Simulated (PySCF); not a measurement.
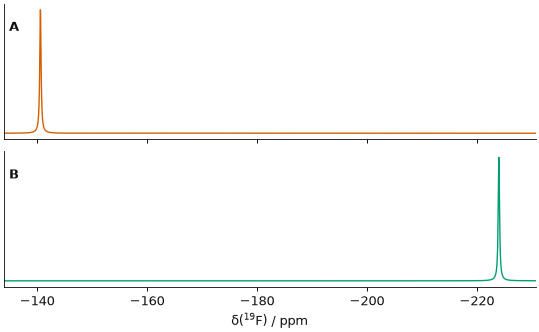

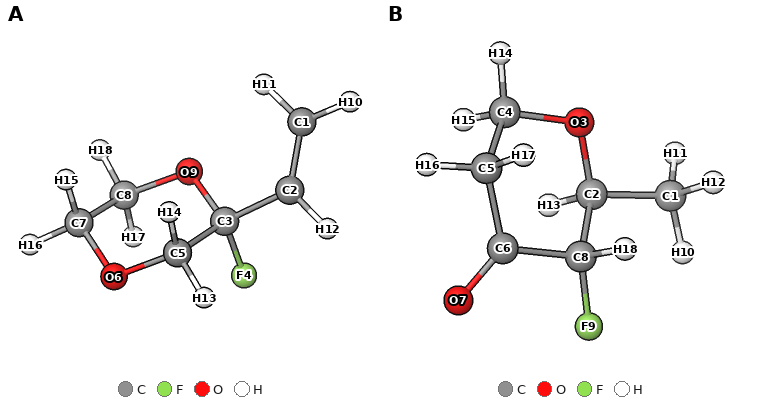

Related molecules: A is C₆H₉FO₂, SMILES C=C[C@@]1(F)COCCO1; B is C₆H₉FO₂, SMILES C[C@@H]1OCCC(=O)[C@H]1F. GIAO ¹⁹F shifts against CFCl₃ (¹⁹F: this reference is a hard case for the method, so all values can be off together by tens of ppm, and differences between signals are safer), ωB97X-D/pcSseg-1 with PySCF, at a PBE0-D3(BJ)/def2-SVP geometry (no frequency check); fully decoupled, line heights follow the number of nuclei within a panel, widths are arbitrary (no quadrupolar broadening); values of one conformer, averaged over methyl-type rotors and exact or near symmetry; other conformers aren't averaged in.

**How does the ¹⁹F shift respond?**

From A (−140.6 ppm) to B (−224.0 ppm) the nucleus is shielded by 83.4 ppm.

Timing: of two timed runs behind this (wB97X-D/pcSseg-1 NMR shielding; inputs of 18 atoms), the shorter needed 63 s of wall time and the longer 72 s, on one thread of Arm Neoverse N1. The hosts were shared with other jobs, which can slow a run.
